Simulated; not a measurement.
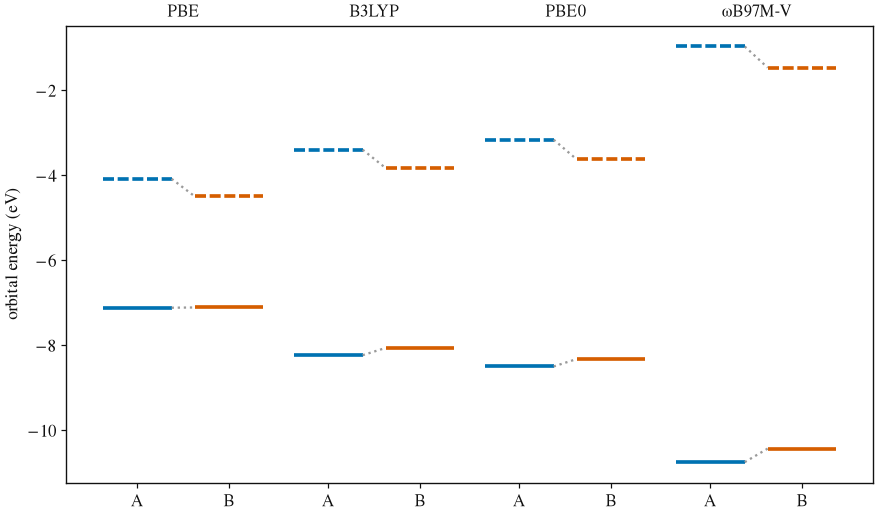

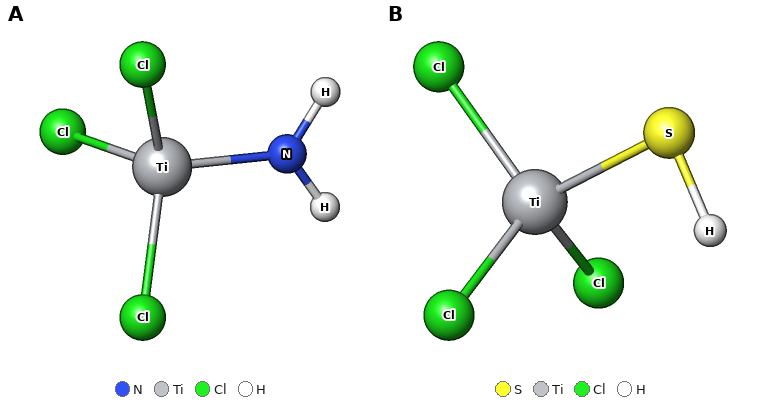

One change: A, TiNH₂Cl₃ (SMILES [NH2][Ti]([Cl])([Cl])[Cl]), becomes B, TiHSCl₃ (SMILES [SH][Ti]([Cl])([Cl])[Cl]). NH₂ on Ti is replaced by SH. HOMO (solid) and LUMO (dashed) computed in def2-TZVPP at PBE0-D4/def2-TZVP geometries, both minima by their frequencies, gas phase.

Q: What does the change do to HOMO and LUMO?

A: PBE: the HOMO hardly moves, the LUMO falls by 0.41 eV, and the separation goes from 3.03 to 2.62 eV. B3LYP: the HOMO rises by 0.17 eV, the LUMO falls by 0.43 eV, and the separation goes from 4.84 to 4.23 eV. PBE0: the HOMO rises by 0.17 eV, the LUMO falls by 0.46 eV, and the separation goes from 5.34 to 4.70 eV. ωB97M-V: the HOMO rises by 0.32 eV, the LUMO falls by 0.50 eV, and the separation goes from 9.78 to 8.97 eV.

Q: Do the functionals agree on the effect?

A: They agree on the direction for both levels; the HOMO shift lies between 0.01 and 0.32 eV and the LUMO shift between −0.50 and −0.41 eV, while the separations themselves differ by up to 6.7 eV between functionals.
